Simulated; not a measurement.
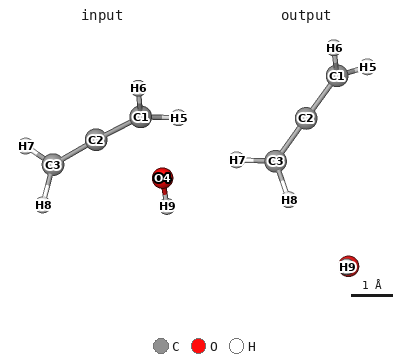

The structure of C$_{3}$H$_{5}$O (multiplicity 2) (coarse preliminary run) before (left) and after (right) a saddle-point search, at one scale.

A ball-and-stick model, seen at a tilt.

The reaction that was planned forms C1–O4 (atoms numbered from 1 in input order).

These are results of UKS PBE0-D4/def2-SVP, not measurements.

Input
```yaml
crystal:
  periodic: [false, false, false]
  atoms:
    - {symbol: C, position_ang: [-0.483214, -0.338140, 0.961238]}
    - {symbol: C, position_ang: [0.502644, -0.301228, 0.068405]}
    - {symbol: C, position_ang: [1.430953, -0.203742, -0.842624]}
    - {symbol: O, position_ang: [-1.651817, 1.230271, 0.174382]}
    - {symbol: H, position_ang: [-1.265577, -1.099877, 0.901554]}
    - {symbol: H, position_ang: [-0.394085, 0.208795, 1.903147]}
    - {symbol: H, position_ang: [2.330224, -0.829550, -0.813605]}
    - {symbol: H, position_ang: [1.341235, 0.518690, -1.662458]}
    - {symbol: H, position_ang: [-1.810262, 0.814882, -0.690138]}
basis:
  gaussian: {orbitals: def2-SVP}
magnetization: {spin_polarized: true, initial_magnetization: 1}
hamiltonian: {xc: pbe0, dispersion: d4}
saddle:
  f_tol: 0.04
  max_steps: 70
  order_check: false
  mode_guess:
    - [-0.5543, 0.7439, -0.3732]
    - [0.0000, 0.0000, 0.0000]
    - [0.0000, 0.0000, 0.0000]
    - [0.5543, -0.7439, 0.3732]
    - [0.0000, 0.0000, 0.0000]
    - [0.0000, 0.0000, 0.0000]
    - [0.0000, 0.0000, 0.0000]
    - [0.0000, 0.0000, 0.0000]
    - [0.0000, 0.0000, 0.0000]
```

### What changed between the two?

The relaxation stopped without meeting its thresholds, so the last structure isn't shown to be converged. The search stopped after 70 steps with a largest force component of 0.055 eV/Å and a curvature of 0.03 eV/Å² along the mode that it followed. The atom that moves furthest after the best rigid fit is O4 (2.26 Å). Largest moves by element: O 2.26 Å, H 2.05 Å, C 1.15 Å. Near-neighbour distances that change, for instance: C1–O4 2.108 → 4.960 Å, C1–C2 1.331 → 1.308 Å, O4–H9 0.972 → 0.978 Å. Bond angles that change, for instance: C1–C2–C3 176.5° → 179.3°. The run took roughly 21 core-minutes on a shared host.
